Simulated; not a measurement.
## Ru(0001) / 4.5 Å vacuum / Ru(0001): how long must the leads be?

A convergence test of lead length for Ru(0001) / 4.5 Å vacuum / Ru(0001).

Calculated with an electronic-structure code; plane-wave DFT, PBE, PAW files; density and current solved under bias between two reservoirs (Landauer), atoms on ideal sites.

## (1) Starting point

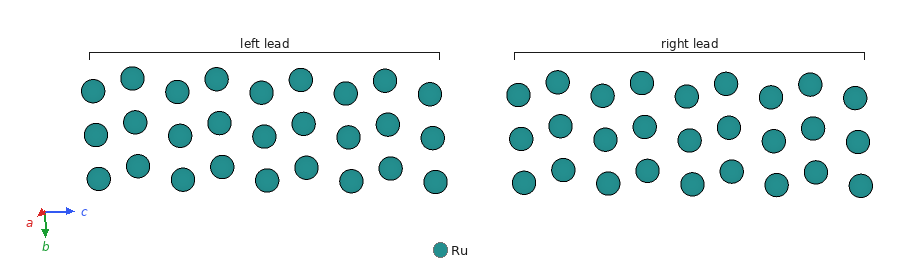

Start, viewed from the side, with the c axis across the page; ruthenium teal. 1×3×1 cells are drawn.

The cell holds 18 atoms: 18 Ru. Cell: a = 2.706 Å, b = 2.706 Å, c = 52.755 Å, α = 90.0°, β = 90.0°, γ = 120.0°. It derives from Ru. Regions: left lead, 9 atoms (9 Ru); right lead, 9 atoms (9 Ru). Vacuum lies along c.

## (2) Leads of 17.1 Å

The density is solved on a 8×8 mesh with one point along the slab's normal, since vacuum closes the cell; the transmission takes a finer 18×18 mesh, because tunnelling weighs small parts of the zone. The current is taken at 300 K, and the energy step of 0.036 eV resolves that Fermi function; the density is filled with the wider smearing of 0.1 eV, which the coarser mesh needs. The outer part of each lead acts as a reservoir. Here each lead spans 17.1 Å between its outer planes; longer leads screen the junction better and cost more bands and plane waves.

Contents of input.yaml:

```yaml
crystal:
  lattice:
    - [2.7058, 0.0, 0.0]
    - [-1.3529, 2.3432915376, 0.0]
    - [0.0, 0.0, 52.7552]
  atoms:
    - { symbol: Ru, position: [0.3333333333, 0.6666666667, 0.1326883416] }
    - { symbol: Ru, position: [0.6666666667, 0.3333333333, 0.1732710709] }
    - { symbol: Ru, position: [0.3333333333, 0.6666666667, 0.2138538002] }
    - { symbol: Ru, position: [0.6666666667, 0.3333333333, 0.2544365295] }
    - { symbol: Ru, position: [0.3333333333, 0.6666666667, 0.2950192588] }
    - { symbol: Ru, position: [0.6666666667, 0.3333333333, 0.3356019881] }
    - { symbol: Ru, position: [0.3333333333, 0.6666666667, 0.3761847173] }
    - { symbol: Ru, position: [0.6666666667, 0.3333333333, 0.4167674466] }
    - { symbol: Ru, position: [0.3333333333, 0.6666666667, 0.4573501759] }
    - { symbol: Ru, position: [0.3333333333, 0.6666666667, 0.5426498241] }
    - { symbol: Ru, position: [0.6666666667, 0.3333333333, 0.5832325534] }
    - { symbol: Ru, position: [0.3333333333, 0.6666666667, 0.6238152827] }
    - { symbol: Ru, position: [0.6666666667, 0.3333333333, 0.6643980119] }
    - { symbol: Ru, position: [0.3333333333, 0.6666666667, 0.7049807412] }
    - { symbol: Ru, position: [0.6666666667, 0.3333333333, 0.7455634705] }
    - { symbol: Ru, position: [0.3333333333, 0.6666666667, 0.7861461998] }
    - { symbol: Ru, position: [0.6666666667, 0.3333333333, 0.8267289291] }
    - { symbol: Ru, position: [0.3333333333, 0.6666666667, 0.8673116584] }
kpoints:
  mp_grid: { grid: [8, 8, 1] }
hamiltonian:
  xc: pbe
scf:
  occupations: { method: fermi_dirac, width: 0.1 }
  max_iter: 80
output:
  current_voltage:
    leads: [[3, 5], [12, 14]]
    bias: [0.5]
    kmesh: [18, 18]
    de: 0.036
    electrode_ends: [8, 9]
  write_potential: true
  write_density: true
  volumetric_format: npy
```

Started as:

```
$ dft run input.yaml --threads 4 --pin off --max-ram 15360MiB --backend cpu --events-out ev --progress --plain --runs-dir out
```

Numbers of over 12 decimals in the logs are rounded to 6 here.

Output:

```text
Engine: dft, aarch64-unknown-linux-gnu
Pseudopotentials: kind: paw
Pseudopotential: Ru, paw, valence charge 16, recommended cutoff 420 eV (normal), Ru.paw
Functional definition: PBE
  parameter kappa = 0.804
  parameter beta = 0.066725
  exchange = pbe_x(kappa = kappa, mu = beta*pi^2/3)
  correlation = pbe_c(beta = beta)
Crystal: 18 atoms, lattice volume = 334.493 Å³
Basis set: ecut = 420 eV, 6615 PW (Γ)
Bands: 173, of which v1, the nominal top of the filled ones, is band 144 counted from 1 (143 counted from 0)
Symmetry: 12 space group operations
Space group: P-6m2 (ITA 187), of the structure as read, at distance tolerance 6.9e-5 Å
k-points: 10 of 64 (time reversal used)
Non-local potential: Ru, projectors of the file, l = 0: 3, l = 1: 2, l = 2: 2, l = 3: 1
PAW form: soft (Blöchl's): semilocal exchange-correlation on the pseudo side does not see the compensation charge
PAW one-centre angular grid: Ru, 590 points (default); XC on 64 Gauss nodes
Initial density: superposition of atomic densities (neutral atoms: chi_scale 0, normalization atom), corrected by the library's trained network
Initial wavefunctions: pseudopotential atomic-orbital guess
Functional: x = pbe(κ = 0.804, μ = 0.219515), c = pbe(β = 0.066725)
SCF iter   1: F=—  HF=-105812.755539 eV  |F-HF|=—  |Δ(HF+E_count)|=         —  Δρ=1.73e-2  dr2=2.17e1  ethr=1.77e-3  ⟨swp⟩=6.9  Hψ=6487  notcnv=0  defer=9
preconditioner: auto → LDOS  [metal: Δε(μ)=0.025 eV  Ē_g=4.778 eV  σ=0.100 eV  W_gap=0.06  n_scr=44 (ndim 8)  ℏωp=24.4 eV  f_vac=0.232  D(μ)=17.79/eV (n_scr^D=214)  β→1.0]
SCF iter   2: F=—  HF=-105812.618025 eV  |F-HF|=—  |Δ(HF+E_count)|=   1.38e-1  Δρ=6.91e-3  dr2=5.81e-1  ethr=1.77e-3  ⟨swp⟩=1.2  Hψ=1997  notcnv=0  defer=10
SCF iter   3: F=—  HF=-105812.600949 eV  |F-HF|=—  |Δ(HF+E_count)|=   1.71e-2  Δρ=2.50e-3  dr2=4.08e-2  ethr=2.02e-4  ⟨swp⟩=1.7  Hψ=2043  notcnv=0  defer=12
SCF iter   4: F=—  HF=-105812.598183 eV  |F-HF|=—  |Δ(HF+E_count)|=   2.77e-3  Δρ=3.08e-4  dr2=1.69e-3  ethr=1.42e-5  ⟨swp⟩=2.0  Hψ=2239  notcnv=0  defer=12
SCF iter   5: F=—  HF=-105812.598208 eV  |F-HF|=—  |Δ(HF+E_count)|=   2.53e-5  Δρ=1.05e-4  dr2=1.31e-4  ethr=5.87e-7  ⟨swp⟩=2.3  Hψ=2648  notcnv=0  defer=12
SCF iter   6: F=—  HF=-105812.598223 eV  |F-HF|=—  |Δ(HF+E_count)|=   1.45e-5  Δρ=5.29e-5  dr2=3.46e-5  ethr=4.54e-8  ⟨swp⟩=2.3  Hψ=2634  notcnv=0  defer=12
SCF iter   7: F=—  HF=-105812.598587 eV  |F-HF|=—  |Δ(HF+E_count)|=   3.64e-4  Δρ=2.33e-5  dr2=5.44e-6  ethr=1.20e-8  ⟨swp⟩=3.0  Hψ=3028  notcnv=0  defer=12
SCF iter   8: F=—  HF=-105812.598587 eV  |F-HF|=—  |Δ(HF+E_count)|=   1.67e-7  Δρ=6.65e-6  dr2=6.59e-7  ethr=1.89e-9  ⟨swp⟩=2.6  Hψ=2785  notcnv=0  defer=12
SCF iter   9: F=-105812.598587 eV  HF=-105812.598587 eV  |F-HF|=3.55e-8  |Δ(HF+E_count)|=   1.18e-7  Δρ=2.30e-6  dr2=5.66e-8  ethr=3.47e-11  ⟨swp⟩=7.7  Hψ=4805  notcnv=0
SCF 1 converged in 9 iterations: F = -105812.598587 eV  dr2 = 5.66e-8
  greatest PAW one-centre occupation: 0.998 electrons in one spin orbital (limit 2), on the Ru atom at site 17 (counted from 0), in its partial waves of l = 0
bias +0 V, iteration  1: dr2 1.56e-1 eV, mean Fermi level 15.8569 eV
bias +0 V, iteration  2: dr2 6.51e-3 eV, mean Fermi level 15.8625 eV
bias +0 V, iteration  3: dr2 1.09e-3 eV, mean Fermi level 15.8610 eV
bias +0 V, iteration  4: dr2 1.59e-4 eV, mean Fermi level 15.8613 eV
bias +0 V, iteration  5: dr2 7.38e-6 eV, mean Fermi level 15.8614 eV
bias +0 V, iteration  6: dr2 8.38e-7 eV, mean Fermi level 15.8614 eV
bias +0 V, iteration  7: dr2 1.23e-7 eV, mean Fermi level 15.8614 eV
bias +0 V, iteration  8: dr2 1.37e-8 eV, mean Fermi level 15.8614 eV
bias +0.5 V, iteration  1: dr2 2.63e2 eV, mean Fermi level 15.8764 eV
bias +0.5 V, iteration  2: dr2 7.40e1 eV, mean Fermi level 15.8681 eV
bias +0.5 V, iteration  3: dr2 1.28e-1 eV, mean Fermi level 15.8679 eV
bias +0.5 V, iteration  4: dr2 3.82e-2 eV, mean Fermi level 15.8651 eV
bias +0.5 V, iteration  5: dr2 2.00e-3 eV, mean Fermi level 15.8656 eV
bias +0.5 V, iteration  6: dr2 1.63e-4 eV, mean Fermi level 15.8655 eV
bias +0.5 V, iteration  7: dr2 3.56e-5 eV, mean Fermi level 15.8654 eV
bias +0.5 V, iteration  8: dr2 2.40e-6 eV, mean Fermi level 15.8654 eV
bias +0.5 V, iteration  9: dr2 9.59e-8 eV, mean Fermi level 15.8654 eV
transmission: 141 of 1406 steps passed
transmission: 282 of 1406 steps passed
[...]
transmission: 1406 of 1406 steps passed
WARN: The output density's exchange-correlation potential varies sharply where the density is thin. Do not read a vacuum level from v_tot or v_xc, or from such a field of the output density. On a cell that repeats whose density bears no net charge and no dipole along the vacuum's axis use v_es (v_loc + v_h of the components); under efield.dipole_correction with no amplitude use v_es + v_field, which holds any externa [...]
SCF converged after 9 iterations
Free energy (F): -105812.598587 eV
Harris-Foulkes:  -105812.598587 eV  (|F-HF|=3.55e-8)
Internal energy: -105812.014707 eV  (E = F + TS)
E sigma→0 (E₀):  -105812.306647 eV
Entropy (-TS):   -0.583880 eV (-32.438 meV/atom)
Fermi energy:    15.850260 eV
--- Per-component energies (eV) ---
  E_band       = -3131.424149
  E_kinetic    = 9249.009480
  E_local      = -468893.509695  (includes V_loc(G=0)·N_el)
  E_nonlocal   = 6178.133463
  E_hartree    = 229312.584361
  E_xc         = -3424.542324
  E_vxc        = -4298.677199  (∫ρ·V_xc dr)
  E_paw        = -62294.072829  (= ΣΔE_a)
  E_vpaw       = -3991.507508  (= ΣTr[D̂ρ^β])
  E_aug_tail   = -0.003503  (compensation charges beyond the density's cutoff)
  E_ewald      = 184060.386341
  E_smearing   = -0.583880  (= −TS)
  E_closure    = 0.000000  (closes the sum)
  Σ components = -105812.598587   (vs F -105812.598587, Δ=0.00e0)
--- Band table (eV; the first three rows and the last of 10) ---
  k-point 0: bands = [... 140 lower, 14.6587, 14.6587, 14.7012, 15.0385, 15.0415, 15.0415, 15.0419, 15.0419, ... 25 higher]
  k-point 1: bands = [... 140 lower, 14.3837, 14.3883, 14.5642, 14.5646, 14.6204, 14.8481, 14.8514, 14.9418, ... 25 higher]
  k-point 2: bands = [... 140 lower, 15.0791, 15.0792, 15.1432, 15.2273, 15.2683, 15.3715, 15.4202, 15.4207, ... 25 higher]
  k-point 9: bands = [... 140 lower, 16.4164, 16.4838, 16.4944, 16.5436, 16.5733, 16.5961, 16.7735, 16.7759, ... 25 higher]
--- Current–voltage curve ---
  leads      : [3, 5] from 7.00 to 24.13 and [12, 14] from 28.63 to 45.76 Å, reservoirs outside 17.90 and 34.86
  electrodes : end at 24.13 and 28.63 Å
  density    : 293 bands, filled at a thermal energy of 1.000e-1 eV; current at 300 K
  bias (V)   current (A)   every other point   every other energy   edges, levels   drop (V)   electrons moved   misfit (meV)   iterations
        +0      0.0000e0            0.0000e0             0.0000e0        0.0000e0     +0.000            0.00e0         1397.3   8
      +0.5     6.4947e-6           6.6235e-6            6.5047e-6       5.3448e-9     +0.405           5.07e-3         1402.3   9
  At 0 V the conductance is 1.6566e-5 S, 2.6127e14 S/m².
```

Elapsed: 4.2 min, on 4 threads of Arm Neoverse V1, shared host; peak memory 2.6 GiB.

The run finished; it serves as a test, and its numbers are not taken as the result.

## (3) Leads of 23.6 Å

System of this step: Ru(0001) / 4.5 Å vacuum / Ru(0001). The cell holds 24 atoms: 24 Ru. Cell: a = 2.706 Å, b = 2.706 Å, c = 65.601 Å, α = 90.0°, β = 90.0°, γ = 120.0°. It derives from Ru. Regions: left lead, 12 atoms (12 Ru); right lead, 12 atoms (12 Ru). Vacuum lies along c.

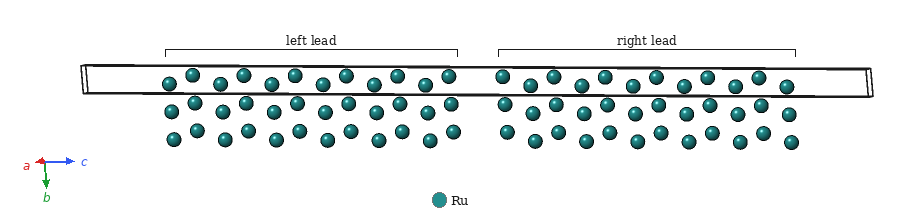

The cell of this step (ruthenium teal). 1×3×1 cells are drawn.

Contents of input.yaml:

```yaml
crystal:
  lattice:
    - [2.7058, 0.0, 0.0]
    - [-1.3529, 2.3432915376, 0.0]
    - [0.0, 0.0, 65.6009]
  atoms:
    - { symbol: Ru, position: [0.3333333333, 0.6666666667, 0.1067058531] }
    - { symbol: Ru, position: [0.6666666667, 0.3333333333, 0.1393418383] }
    - { symbol: Ru, position: [0.3333333333, 0.6666666667, 0.1719778235] }
    - { symbol: Ru, position: [0.6666666667, 0.3333333333, 0.2046138087] }
    - { symbol: Ru, position: [0.3333333333, 0.6666666667, 0.2372497938] }
    - { symbol: Ru, position: [0.6666666667, 0.3333333333, 0.269885779] }
    - { symbol: Ru, position: [0.3333333333, 0.6666666667, 0.3025217642] }
    - { symbol: Ru, position: [0.6666666667, 0.3333333333, 0.3351577494] }
    - { symbol: Ru, position: [0.3333333333, 0.6666666667, 0.3677937345] }
    - { symbol: Ru, position: [0.6666666667, 0.3333333333, 0.4004297197] }
    - { symbol: Ru, position: [0.3333333333, 0.6666666667, 0.4330657049] }
    - { symbol: Ru, position: [0.6666666667, 0.3333333333, 0.4657016901] }
    - { symbol: Ru, position: [0.6666666667, 0.3333333333, 0.5342983099] }
    - { symbol: Ru, position: [0.3333333333, 0.6666666667, 0.5669342951] }
    - { symbol: Ru, position: [0.6666666667, 0.3333333333, 0.5995702803] }
    - { symbol: Ru, position: [0.3333333333, 0.6666666667, 0.6322062655] }
    - { symbol: Ru, position: [0.6666666667, 0.3333333333, 0.6648422506] }
    - { symbol: Ru, position: [0.3333333333, 0.6666666667, 0.6974782358] }
    - { symbol: Ru, position: [0.6666666667, 0.3333333333, 0.730114221] }
    - { symbol: Ru, position: [0.3333333333, 0.6666666667, 0.7627502062] }
    - { symbol: Ru, position: [0.6666666667, 0.3333333333, 0.7953861913] }
    - { symbol: Ru, position: [0.3333333333, 0.6666666667, 0.8280221765] }
    - { symbol: Ru, position: [0.6666666667, 0.3333333333, 0.8606581617] }
    - { symbol: Ru, position: [0.3333333333, 0.6666666667, 0.8932941469] }
kpoints:
  mp_grid: { grid: [8, 8, 1] }
hamiltonian:
  xc: pbe
scf:
  occupations: { method: fermi_dirac, width: 0.1 }
  max_iter: 80
output:
  current_voltage:
    leads: [[5, 7], [17, 19]]
    bias: [0.5]
    kmesh: [18, 18]
    de: 0.036
    electrode_ends: [11, 12]
  write_potential: true
  write_density: true
  volumetric_format: npy
```

Output:

```text
[...]
Crystal: 24 atoms, lattice volume = 415.941 Å³
Basis set: ecut = 420 eV, 8217 PW (Γ)
Bands: 231, of which v1, the nominal top of the filled ones, is band 192 counted from 1 (191 counted from 0)
Symmetry: 12 space group operations
[...]
k-points: 10 of 64 (time reversal used)
[...]
SCF iter   1: F=—  HF=-141085.052475 eV  |F-HF|=—  |Δ(HF+E_count)|=         —  Δρ=1.69e-2  dr2=3.81e1  ethr=1.77e-3  ⟨swp⟩=6.8  Hψ=8457  notcnv=0  defer=8
[...]
SCF iter  10: F=-141084.857633 eV  HF=-141084.857633 eV  |F-HF|=1.35e-8  |Δ(HF+E_count)|=   1.67e-8  Δρ=8.25e-7  dr2=1.79e-8  ethr=2.60e-11  ⟨swp⟩=6.5  Hψ=5894  notcnv=0
SCF 1 converged in 10 iterations: F = -141084.857633 eV  dr2 = 1.79e-8
[...]
bias +0 V, iteration  1: dr2 2.76e-1 eV, mean Fermi level 17.3459 eV
bias +0 V, iteration  2: dr2 8.96e-3 eV, mean Fermi level 17.3495 eV
bias +0 V, iteration  3: dr2 1.91e-3 eV, mean Fermi level 17.3488 eV
bias +0 V, iteration  4: dr2 1.88e-4 eV, mean Fermi level 17.3492 eV
bias +0 V, iteration  5: dr2 6.81e-6 eV, mean Fermi level 17.3492 eV
bias +0 V, iteration  6: dr2 6.56e-7 eV, mean Fermi level 17.3492 eV
bias +0 V, iteration  7: dr2 9.21e-8 eV, mean Fermi level 17.3492 eV
bias +0.5 V, iteration  1: dr2 4.78e2 eV, mean Fermi level 17.3699 eV
bias +0.5 V, iteration  2: dr2 1.18e2 eV, mean Fermi level 17.3583 eV
bias +0.5 V, iteration  3: dr2 6.56e-1 eV, mean Fermi level 17.3535 eV
bias +0.5 V, iteration  4: dr2 1.16e-1 eV, mean Fermi level 17.3522 eV
bias +0.5 V, iteration  5: dr2 1.33e-2 eV, mean Fermi level 17.3527 eV
bias +0.5 V, iteration  6: dr2 5.20e-4 eV, mean Fermi level 17.3525 eV
bias +0.5 V, iteration  7: dr2 3.42e-4 eV, mean Fermi level 17.3524 eV
bias +0.5 V, iteration  8: dr2 2.55e-5 eV, mean Fermi level 17.3524 eV
bias +0.5 V, iteration  9: dr2 5.62e-7 eV, mean Fermi level 17.3523 eV
bias +0.5 V, iteration 10: dr2 7.17e-8 eV, mean Fermi level 17.3523 eV
transmission: 167 of 1665 steps passed
transmission: 333 of 1665 steps passed
[...]
transmission: 1665 of 1665 steps passed
[...]
SCF converged after 10 iterations
Free energy (F): -141084.857633 eV
[...]
Internal energy: -141084.135447 eV  (E = F + TS)
E sigma→0 (E₀):  -141084.496540 eV
Entropy (-TS):   -0.722186 eV (-30.091 meV/atom)
Fermi energy:    17.339561 eV
[...]
--- Band table (eV; the first three rows and the last of 10) ---
  k-point 0: bands = [... 188 lower, 16.1387, 16.3394, 16.3394, 16.3395, 16.3395, 16.3922, 16.6746, 16.6746, ... 35 higher]
  k-point 1: bands = [... 188 lower, 15.9291, 15.9303, 15.9753, 15.9756, 16.1136, 16.2319, 16.2322, 16.3437, ... 35 higher]
  k-point 2: bands = [... 188 lower, 16.6233, 16.6233, 16.6407, 16.7258, 16.7370, 16.8033, 16.8574, 16.8577, ... 35 higher]
  k-point 9: bands = [... 188 lower, 17.9337, 18.0082, 18.0094, 18.0592, 18.2603, 18.2613, 18.2949, 18.2976, ... 35 higher]
--- Current–voltage curve ---
[...]
electrodes : end at 30.55 and 35.05 Å
  density    : 407 bands, filled at a thermal energy of 1.000e-1 eV; current at 300 K
[...]
At 0 V the conductance is 1.6464e-5 S, 2.5966e14 S/m².
```

Wall time 7 min (4 threads); peak memory 4.2 GiB; 25 min of CPU time.

Numbers from this step:

| Property | Result |
| --- | --- |
| free energy | -141084.8576 eV |
| energy at zero smearing | -141084.4965 eV |
| Fermi energy | 17.34 eV |
| conductance at 0 V | 2.60e14 S/m² |
| conductance at 0 V per cell | 0.2125 G₀ |
| current at 0.5 V | 6.47e-6 A |
| voltage drop at 0.5 V | 0.4024 V |
| cell area | 6.340 Å² |
| I/V at the lowest positive bias, per cell | 0.1669 G₀ |

Cell area 6.340 Å². Current through one cell, I against bias:

| bias (V) | current through one cell, I (μA) |
| --- | --- |
| 0.000 | 0 |
| 0.500 | 6.47 |

Curves for up to five of the biases; the window between the two Fermi levels is ±V/2. Transmission per spin, zone mean against energy, zero at the mean Fermi level; read off at these points:

| energy (eV) | 0 V | 0.5 V |
| --- | --- | --- |
| -0.540 | - | 0.144 |
| -0.432 | - | 0.147 |
| -0.288 | 0.218 | 0.186 |
| -0.216 | 0.204 | 0.193 |
| -0.180 | 0.179 | 0.193 |
| -0.072 | 0.233 | 0.145 |
| 0.000 | 0.208 | 0.139 |
| 0.072 | 0.214 | 0.165 |
| 0.144 | 0.222 | 0.167 |
| 0.180 | 0.167 | 0.170 |
| 0.288 | 0.168 | 0.185 |
| 0.432 | - | 0.114 |
| 0.540 | - | 0.113 |

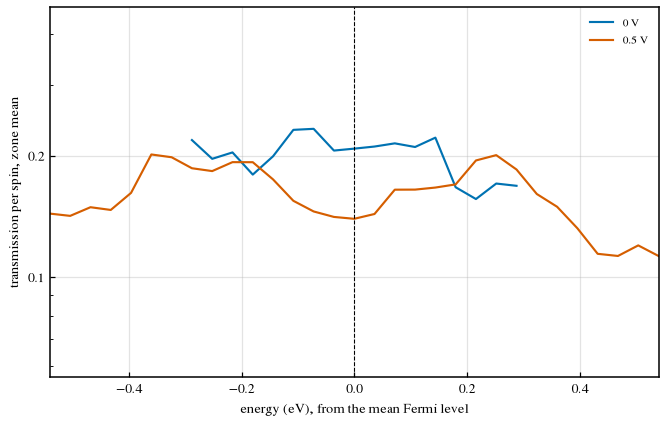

Transmission per spin, zone mean, plotted against energy.

Table of open channels of the leads at 0 V, zone mean by energy, zero at the Fermi level:

| energy (eV) | channels left | channels right |
| --- | --- | --- |
| -0.288 | 1.34 | 1.34 |
| -0.252 | 1.34 | 1.34 |
| -0.216 | 1.38 | 1.38 |
| -0.180 | 1.41 | 1.41 |
| -0.144 | 1.52 | 1.52 |
| -0.108 | 1.45 | 1.45 |
| -0.072 | 1.45 | 1.45 |
| -0.036 | 1.43 | 1.43 |
| 0.000 | 1.41 | 1.41 |
| 0.036 | 1.41 | 1.41 |
| 0.072 | 1.41 | 1.41 |
| 0.108 | 1.41 | 1.41 |
| 0.144 | 1.40 | 1.40 |
| 0.180 | 1.28 | 1.28 |
| 0.216 | 1.30 | 1.30 |
| 0.252 | 1.30 | 1.30 |
| 0.288 | 1.27 | 1.27 |

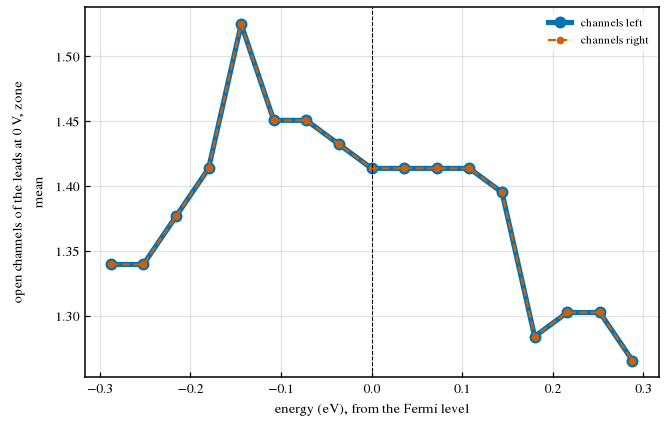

Open channels of the leads at 0 V, zone mean against energy.

The Hartree potential energy less that at 0 V, planar mean, 0.5 V oscillates, so the rows of the table below give means over windows of 5 Å about each position, cut where the curve ends. Its maxima inside the range that stand out by 2 % of the span (Å: eV): 6.1: 0.255, 30.7: 0.227, 36.4: -0.177. Its minima: 28.5: 0.170, 35.1: -0.223, 59.6: -0.249.

Table of Hartree potential energy less that at 0 V, planar mean, 0.5 V by z; means over each step:

| z (Å) | Hartree potential energy less that at 0 V, planar mean, 0.5 V (eV) |
| --- | --- |
| 0 | 0.0619 |
| 5 | 0.216 |
| 10 | 0.251 |
| 15 | 0.237 |
| 20 | 0.211 |
| 25 | 0.182 |
| 30 | 0.176 |
| 35 | -0.150 |
| 40 | -0.196 |
| 45 | -0.213 |
| 50 | -0.230 |
| 55 | -0.244 |
| 60 | -0.225 |
| 65 | -0.0771 |

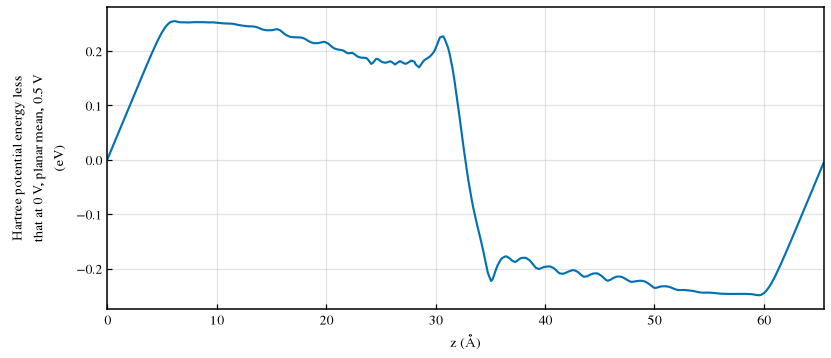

Hartree potential energy less that at 0 V, planar mean, 0.5 V against z.

The biased cycles converged, and the potential of a lead differs from one period to the next by at most 66 meV, more than the few hundredths of an eV wanted.

(Part 1 of 2 ends here.)

[Logs are printed without paths, hosts, clocks, repeated set-up lines and the standing remarks that a program may print on its own settings, such as how far it seeks lower states.]

[Hosts, paths, dates, database ids (printed as entryN), source tags and the programs' standing remarks are cut or masked in the printed files.]
